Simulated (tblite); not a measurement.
```xyz
22
charge 0, multiplicity 1
C     0.3300   -1.7667    0.5125
C     0.8717   -0.5961    0.1866
Si   -0.2074    0.8306   -0.4243
N    -1.8114    0.3595   -0.0338
C    -2.8523    0.1735   -0.6987
C    -4.1338   -0.2401   -0.0622
C     2.3321   -0.4182    0.2984
C     3.0945    0.5141   -0.6033
C     2.9267    0.8553    0.8396
H     0.9242   -2.6006    0.8591
H    -0.7323   -1.9313    0.4575
H    -0.0452    2.0635    0.3515
H     0.0677    1.1033   -1.8480
H    -2.9012    0.3040   -1.7898
H    -4.8868    0.5285   -0.2316
H    -3.9956   -0.3852    1.0053
H    -4.4935   -1.1612   -0.5190
H     2.8530   -1.3287    0.5812
H     2.5414    1.0868   -1.3297
H     4.0684    0.1980   -0.9471
H     2.2550    1.6562    1.1021
H     3.7842    0.7741    1.4912
```

What structure does this define?

It has 22 atoms: 7 carbon, 13 hydrogen, 1 nitrogen and 1 silicon (C7H13NSi). SMILES: `C=C([SiH2]/N=C/C)C1CC1`. Independent rings (smallest set): 1 of 3 members. Among its groups: alkene, imine, Si–H bond, Si–N bond. The point group is C1. Coordination, clear cases only: 3 C trigonal planar; 1 Si tetrahedral; 1 N bent; 1 C tetrahedral.

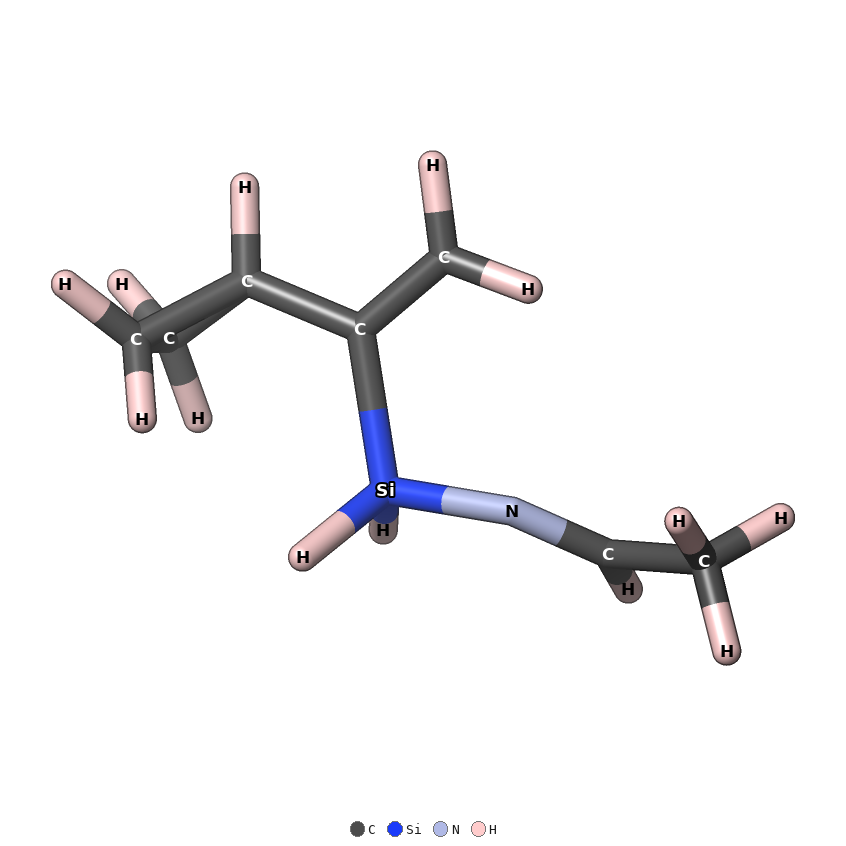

Source: calculation with tblite.

Cost: the GFN2-xTB harmonic vibrations run behind this (22 atoms in its input) took 1.8 s on one thread of Arm Neoverse N1, with a peak memory of 0.18 GiB. The host was shared with other jobs, which can slow a run.
